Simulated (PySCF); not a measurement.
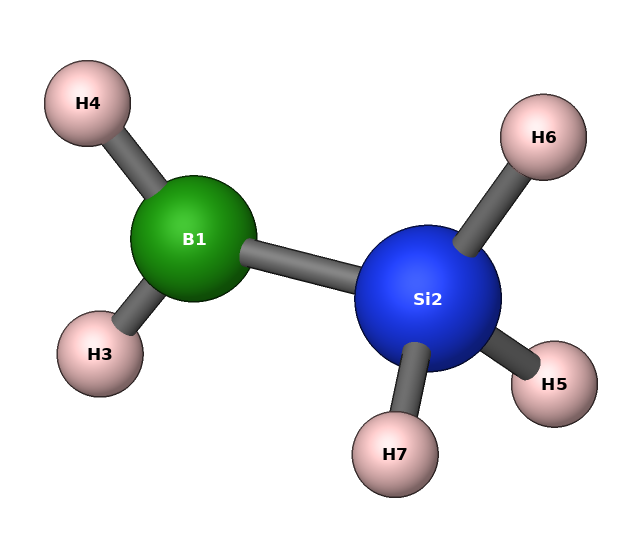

The questions are on isotropic NMR shieldings of the H atoms. Geometry: a frame of a GFN2-xTB molecular-dynamics simulation, not a minimum. Properties computed with GIAO PBE0/pcSseg-1 NMR shielding, non-relativistic, gas phase (PySCF 2.14.0).

> Which H atom is the most shielded (lowest chemical shift)?

H5 (28.34 ppm).

> Which H atom is the least shielded (highest chemical shift)?

H3 (20.77 ppm).

> How wide is the range of H shifts?

7.57 ppm.

Give the isotropic NMR shieldings of the H atoms atom by atom.

```
atom  σ (ppm)
  H3    20.77
  H4    21.09
  H5    28.34
  H6    26.75
  H7    27.93
```

Time and hardware: the PBE0/pcSseg-1 NMR shielding run behind this (7 atoms in its input) took 4.8 s (wall time) on one thread (processor not recorded).
